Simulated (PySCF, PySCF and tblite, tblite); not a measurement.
# C₃H₅O₄S₂−: a path driven as pyramidal inversion, and NMR exchange, part 2 of 2

PySCF and tblite. Atoms count from 0. The steps go on from the part before.

### 7 Shieldings, saddle of leg 1: PBE/pcSseg-1

What the job is given:

```
{"job": {"kind": "nmr", "xc": "PBE", "basis": "pcSseg-1", "pop": false}, "charge": -1, "multiplicity": 1}
C      0.975590     1.892647     0.874868
C      0.473729     0.779108     0.360297
S     -1.183848     0.396338     0.145823
C     -1.625207    -1.172541    -0.671117
O     -2.340393     1.289329     0.575336
S      1.446016    -0.669609    -0.168377
O      2.822092    -0.289363     0.092099
O      0.939097    -1.747599     0.666806
O      1.128196    -0.836737    -1.584657
H      2.045345     1.958146     0.949621
H      0.368791     2.714019     1.216990
H     -2.471665    -0.967638    -1.317956
H     -0.720791    -1.426932    -1.220622
H     -1.856952    -1.919167     0.080888
```

What it wrote:

```text
coarse grid: 13952 points
cycle   1  E = -1212.9661274315  dE =  2.370e+00  |g| = 1.756e+00  |ddm| = 4.128e+00
cycle   2  E = -1207.2070352461  dE =  5.759e+00  |g| = 5.215e+00  |ddm| = 1.154e+01
cycle   3  E = -1213.2275249271  dE = -6.020e+00  |g| = 1.035e+00  |ddm| = 1.127e+01
cycle   4  E = -1213.4755747292  dE = -2.480e-01  |g| = 4.240e-01  |ddm| = 1.527e+00
cycle   5  E = -1213.4883248277  dE = -1.275e-02  |g| = 3.387e-01  |ddm| = 8.720e-01
cycle   6  E = -1213.5164196189  dE = -2.809e-02  |g| = 8.725e-02  |ddm| = 5.051e-01
cycle   7  E = -1213.5177641890  dE = -1.345e-03  |g| = 4.713e-02  |ddm| = 1.112e-01
cycle   8  E = -1213.5181912259  dE = -4.270e-04  |g| = 1.518e-02  |ddm| = 5.196e-02
cycle   9  E = -1213.5182372621  dE = -4.604e-05  |g| = 5.315e-03  |ddm| = 1.833e-02
cycle  10  E = -1213.5182408010  dE = -3.539e-06  |g| = 3.037e-03  |ddm| = 7.606e-03
final grid: 128808 points
cycle  11  E = -1213.6507097362  dE =  6.143e-05  |g| = 2.601e-02  |ddm| = 4.273e-02
cycle  12  E = -1213.6496394950  dE =  1.070e-03  |g| = 7.263e-02  |ddm| = 1.030e-01
cycle  13  E = -1213.6508307974  dE = -1.191e-03  |g| = 1.061e-02  |ddm| = 8.775e-02
cycle  14  E = -1213.6508557117  dE = -2.491e-05  |g| = 2.009e-03  |ddm| = 1.282e-02
cycle  15  E = -1213.6508563827  dE = -6.710e-07  |g| = 7.054e-04  |ddm| = 2.202e-03
cycle  16  E = -1213.6508565034  dE = -1.207e-07  |g| = 2.317e-04  |ddm| = 1.069e-03
cycle  17  E = -1213.6508565167  dE = -1.331e-08  |g| = 8.179e-05  |ddm| = 3.159e-04
cycle  18  E = -1213.6508565180  dE = -1.315e-09  |g| = 2.777e-05  |ddm| = 9.119e-05
cycle  19  E = -1213.6508565181  dE = -1.683e-10  |g| = 7.624e-06  |ddm| = 3.525e-05
converged SCF energy = -1213.6508565181

GIAO shielding tensors (ppm)
atom      isotropic    diamagn.    paramagn.     s11        s22        s33       span
  0 C      102.955     251.229    -148.274     25.621    109.485    173.757    148.136
  1 C       21.072     275.713    -254.641    -50.230     40.708     72.738    122.968
  2 S      268.639    1057.361    -788.722     82.604    146.368    576.946    494.341
  3 C      131.295     254.616    -123.321     88.570    129.089    176.226     87.657
  4 O      295.421     400.214    -104.793    134.941    160.288    591.033    456.092
  5 S      197.113    1051.502    -854.389     48.207    253.798    289.334    241.127
  6 O       96.863     400.373    -303.510     57.677     90.351    142.562     84.885
  7 O       71.081     405.755    -334.674     36.392     65.904    110.946     74.554
  8 O       83.728     404.388    -320.660     43.866     67.618    139.700     95.834
  9 H       26.644      32.095      -5.451     24.310     24.699     30.924      6.614
 10 H       27.715      32.095      -4.380     25.260     26.187     31.699      6.439
 11 H       28.715      29.798      -1.083     25.237     27.286     33.624      8.387
 12 H       24.284      30.854      -6.569     17.334     23.898     31.621     14.287
 13 H       27.349      30.506      -3.157     23.655     26.201     32.190      8.535
```

Run time: 63 s. Hardware: 1 thread of Intel Xeon Platinum 8259CL at 2.50GHz, shared host; peak memory 0.72 GiB.

This run: HOMO -0.30 eV, LUMO 2.27 eV.

### 8 Barriers, rates and exchange

What the job is given:

```
{"job": {"smiles": "C=C(S(C)=O)S(=O)(=O)[O-]", "charge": -1, "mult": 1, "motion": "inversion", "what": "sulfoxide", "atoms": [2], "drives": [{"terms": [["t", [4, 1, 3, 2], 0.3333333333333333], ["t", [1, 3, 4, 2], 0.3333333333333333], ["t", [3, 4, 1, 2], 0.3333333333333333]], "neg": true, "n": 8}], "study": "path", "level": {"kind": "nmr", "xc": "PBE", "basis": "pcSseg-1"}, "fields": [700, 800, 900], "first": 3, "seed": 475, "kind": "path"}, "charge": -1, "multiplicity": 1}
C      0.670759     1.850150     0.387947
C      0.451645     0.557459     0.400046
S     -1.041176    -0.227386     0.986597
C     -1.500842    -0.826604    -0.693819
O     -2.015574     0.869358     1.255847
S      1.530405    -0.833521     0.017263
O      2.855578    -0.498063     0.509140
O      0.845256    -1.889748     0.764159
O      1.455454    -1.000065    -1.431934
H      1.611256     2.257702     0.053632
H     -0.097798     2.541613     0.710597
H     -1.937317     0.011127    -1.227667
H     -0.600904    -1.188515    -1.178059
H     -2.227418    -1.623977    -0.575913
```

What it wrote:

```text
stationary points (kcal/mol above the start)
  n  kind          group   xTB      DFT    lowest mode
  0  minimum      C1       0.00     0.00      66.5
  1  saddle       C1      50.85    30.77    -814.9
  2  minimum      C1       0.00     0.00      66.5

GFN2-xTB energies: T/K, barrier G, reaction G (kcal/mol), k forward, k back (1/s)
 150.00    49.62    -0.00   1.58e-60   1.57e-60
 200.00    49.65    -0.00   2.32e-42    2.3e-42
 250.00    49.69    -0.00   1.91e-31   1.89e-31
 298.15    49.73    -0.01   2.19e-24   2.17e-24
 350.00    49.78    -0.01      6e-19   5.95e-19
 400.00    49.84    -0.01   4.91e-15   4.87e-15
 500.00    49.97    -0.01    1.5e-09   1.49e-09

PBE/pcSseg-1 + D3(BJ) energies: T/K, barrier G, reaction G (kcal/mol), k forward, k back (1/s)
 150.00    29.53    -0.00   2.94e-31    2.9e-31
 200.00    29.56    -0.00   2.07e-20   2.05e-20
 250.00    29.60    -0.00   6.95e-14   6.88e-14
 298.15    29.64    -0.01   1.16e-09   1.15e-09
 350.00    29.69    -0.01    2.1e-06   2.08e-06
 400.00    29.75    -0.01   0.000464    0.00046
 500.00    29.88    -0.01      0.907      0.898
```

Barriers by level (kcal/mol; entropies in cal/(mol K)). Zero-point and thermal terms come from xTB in every row. ΔG‡ leaves symmetry out; the rate counts one path; effective ΔG‡, where given, is the barrier that would give that rate by Eyring's equation alone:

```csv
level,ΔE‡,with zero-point,ΔH‡,ΔS‡,ΔG‡ (298 K),ΔE of reaction,k at 298 K (1/s),effective ΔG‡
GFN2-xTB,50.85,49.59,49.43,-1.0,49.73,0.00,2.2e-24,49.73
PBE/pcSseg-1 + D3(BJ),30.77,29.50,29.34,-1.0,29.64,0.00,1.2e-09,29.64
```

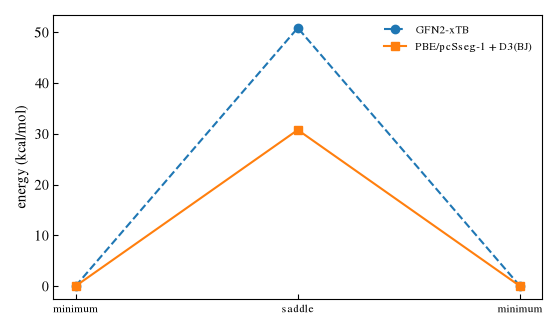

The xTB stationary points, at both levels.

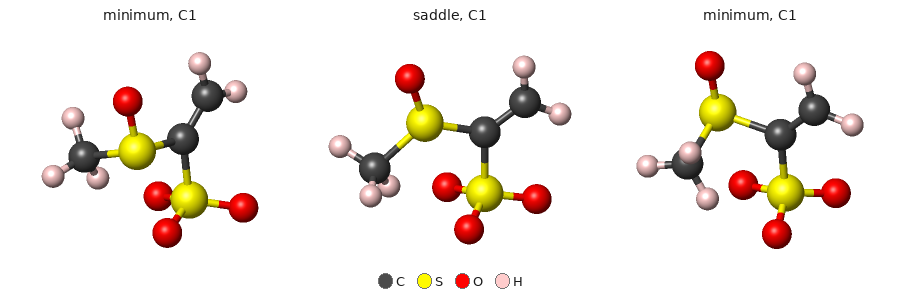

The stationary points in order.

Sites that the driver pairs across this motion, and where their lines would merge (no couplings; faster rotations, inversion at nitrogen or exchange between molecules can average them sooner):

```csv
nucleus,sites: shielding (ppm),proton frequency (MHz),spread (Hz),coalescence (K),lines at 298 K
¹⁷O,O7: 76.9; O8: 69.4,700,713,663,2
¹⁷O,O7: 76.9; O8: 69.4,800,815,667,2
¹⁷O,O7: 76.9; O8: 69.4,900,917,670,2
```

Lines of quadrupolar nuclei are broad, so their coalescence could hardly be seen.

### 9 Shieldings, start: PBE/pcSseg-1

What the job is given:

```
{"job": {"kind": "nmr", "xc": "PBE", "basis": "pcSseg-1", "scf": {"max_cycle": 3}, "pop": false}, "charge": -1, "multiplicity": 1}
C      0.670759     1.850150     0.387947
C      0.451645     0.557459     0.400046
S     -1.041176    -0.227386     0.986597
C     -1.500842    -0.826604    -0.693819
O     -2.015574     0.869358     1.255847
S      1.530405    -0.833521     0.017263
O      2.855578    -0.498063     0.509140
O      0.845256    -1.889748     0.764159
O      1.455454    -1.000065    -1.431934
H      1.611256     2.257702     0.053632
H     -0.097798     2.541613     0.710597
H     -1.937317     0.011127    -1.227667
H     -0.600904    -1.188515    -1.178059
H     -2.227418    -1.623977    -0.575913
```

What it wrote:

```text
final grid: 128808 points
cycle   1  E = -1213.1365985385  dE =  2.350e+00  |g| = 1.780e+00  |ddm| = 4.155e+00
cycle   2  E = -1207.6440915375  dE =  5.493e+00  |g| = 5.051e+00  |ddm| = 9.662e+00
cycle   3  E = -1213.3874587724  dE = -5.743e+00  |g| = 1.065e+00  |ddm| = 9.398e+00
SCF not converged, last energy = -1213.3874587724
```

It took 14 s on 1 thread of Intel Xeon Platinum 8259CL at 2.50GHz, shared host; peak memory 0.58 GiB.

Diagnosis: The cap of 3 cycles ended the SCF at a gradient of 1.1e+00. Cure: raise the cap. Numbers from the part that failed are no properties of the molecule.

### 10 Single-point energy, saddle of leg 1: PBE/pcSseg-1

What the job is given:

```
{"job": {"kind": "sp", "xc": "PBE", "basis": "pcSseg-1", "scf": {"max_cycle": 3}, "pop": false}, "charge": -1, "multiplicity": 1}
C      0.975590     1.892647     0.874868
C      0.473729     0.779108     0.360297
S     -1.183848     0.396338     0.145823
C     -1.625207    -1.172541    -0.671117
O     -2.340393     1.289329     0.575336
S      1.446016    -0.669609    -0.168377
O      2.822092    -0.289363     0.092099
O      0.939097    -1.747599     0.666806
O      1.128196    -0.836737    -1.584657
H      2.045345     1.958146     0.949621
H      0.368791     2.714019     1.216990
H     -2.471665    -0.967638    -1.317956
H     -0.720791    -1.426932    -1.220622
H     -1.856952    -1.919167     0.080888
```

What it wrote:

```text
final grid: 128808 points
cycle   1  E = -1213.0925344621  dE =  2.376e+00  |g| = 1.768e+00  |ddm| = 4.124e+00
cycle   2  E = -1207.1356307859  dE =  5.957e+00  |g| = 5.275e+00  |ddm| = 1.159e+01
cycle   3  E = -1213.3503227376  dE = -6.215e+00  |g| = 1.052e+00  |ddm| = 1.132e+01
SCF not converged, last energy = -1213.3503227376
```

Run time: 12 s. Hardware: 1 thread of Intel Xeon Platinum 8259CL at 2.50GHz, shared host; peak memory 0.48 GiB.

**What went wrong.** The cap of 3 cycles ended the SCF at a gradient of 1.1e+00. Cure: raise the cap. Numbers from the part that failed are no properties of the molecule.

### 11 Second level: PBE/pcSseg-1 + D3(BJ)

What the job is given:

```
{"job": {"smiles": "C=C(S(C)=O)S(=O)(=O)[O-]", "charge": -1, "mult": 1, "motion": "inversion", "what": "sulfoxide", "atoms": [2], "drives": [{"terms": [["t", [4, 1, 3, 2], 0.3333333333333333], ["t", [1, 3, 4, 2], 0.3333333333333333], ["t", [3, 4, 1, 2], 0.3333333333333333]], "neg": true, "n": 8}], "study": "path", "level": {"kind": "nmr", "xc": "PBE", "basis": "pcSseg-1", "bad": "too few SCF cycles", "scf": {"max_cycle": 3}}, "fields": [700, 800, 900], "first": 3, "seed": 475, "kind": "pathvar"}, "charge": -1, "multiplicity": 1}
C      0.670759     1.850150     0.387947
C      0.451645     0.557459     0.400046
S     -1.041176    -0.227386     0.986597
C     -1.500842    -0.826604    -0.693819
O     -2.015574     0.869358     1.255847
S      1.530405    -0.833521     0.017263
O      2.855578    -0.498063     0.509140
O      0.845256    -1.889748     0.764159
O      1.455454    -1.000065    -1.431934
H      1.611256     2.257702     0.053632
H     -0.097798     2.541613     0.710597
H     -1.937317     0.011127    -1.227667
H     -0.600904    -1.188515    -1.178059
H     -2.227418    -1.623977    -0.575913
```

What it wrote:

```text
stationary points (kcal/mol above the start)
  n  kind          group   xTB      DFT    lowest mode
  0  minimum      C1       0.00     0.00      66.5
  1  saddle       C1      50.85    23.64    -814.9
  2  minimum      C1       0.00     0.00      66.5

GFN2-xTB energies: T/K, barrier G, reaction G (kcal/mol), k forward, k back (1/s)
 150.00    49.62    -0.00   1.58e-60   1.57e-60
 200.00    49.65    -0.00   2.32e-42    2.3e-42
 250.00    49.69    -0.00   1.91e-31   1.89e-31
 298.15    49.73    -0.01   2.19e-24   2.17e-24
 350.00    49.78    -0.01      6e-19   5.95e-19
 400.00    49.84    -0.01   4.91e-15   4.87e-15
 500.00    49.97    -0.01    1.5e-09   1.49e-09

PBE/pcSseg-1 + D3(BJ) energies: T/K, barrier G, reaction G (kcal/mol), k forward, k back (1/s)
 150.00    22.41    -0.00   7.03e-21   6.95e-21
 200.00    22.44    -0.00   1.26e-12   1.25e-12
 250.00    22.48    -0.00   1.17e-07   1.16e-07
 298.15    22.52    -0.01   0.000194   0.000192
 350.00    22.57    -0.01     0.0589     0.0584
 400.00    22.63    -0.01       3.62       3.59
 500.00    22.76    -0.01   1.18e+03   1.17e+03
```

This level is unsound on purpose: too few SCF cycles. Its values are not to be used.

The study is incomplete (a stage failed or time ran out), so no barrier is given.

### 12 Summary of results

The summary covers parts 1 to 2.

```
                               quantity                               value
        barrier (PBE/pcSseg-1 + D3(BJ))  ΔE‡ 30.8, ΔG‡(298 K) 29.6 kcal/mol
                     barrier (GFN2-xTB)                   ΔE‡ 50.9 kcal/mol
                          rate at 298 K                         1.2e-09 s⁻¹
                        end of the path   the start, renumbered or mirrored
stages that failed or stayed incomplete                                   4
```

In words: DFT puts the top 30.8 kcal/mol above the start (xTB: 50.9); the rate from the DFT barrier is 1.2e-09 s⁻¹ at 298 K. An error of 1.4 kcal/mol changes that rate tenfold.
